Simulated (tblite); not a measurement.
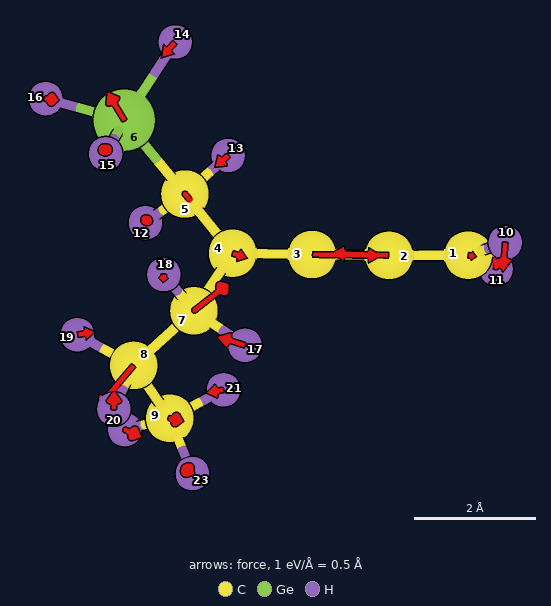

Starting geometry of C₈H₁₄Ge with the computed forces as red arrows. A ball-and-stick model, seen at a tilt.

Theory: GFN2-xTB geometry optimisation, gas phase in tblite. 

Q: Is this structure relaxed? If not, where do the atoms go?

A: It isn't relaxed: the largest force vector, on a C atom, is 2.40 eV/Å. The final displacements have little in common with the starting forces (cosine between the two patterns 0.28). Over 157 geometry steps the energy falls by 1.518 eV. The largest move after the best rigid fit is that of an H atom, 1.14 Å. Largest moves by element: H 1.14 Å, C 0.15 Å, Ge 0.03 Å. Among the contacts that change: Ge–H 1.558 → 1.495 Å, C–Ge 1.927 → 1.984 Å, C–C 1.486 → 1.531 Å, C–H 1.133 → 1.092 Å. Among the angles between lasting bonds that change: H–C–H 114.3° → 108.5°, H–Ge–H 111.6° → 106.7°, C–C–H 104.8° → 109.5°. Among other motions, groups turn about C–Ge by about 50°, C–C by about 35°.

Timing: the GFN2-xTB geometry optimisation behind this (23 atoms in its input) took 2.6 s of wall time on one thread of Arm Neoverse N1, with a peak memory of 0.18 GiB. The host was shared with other jobs.
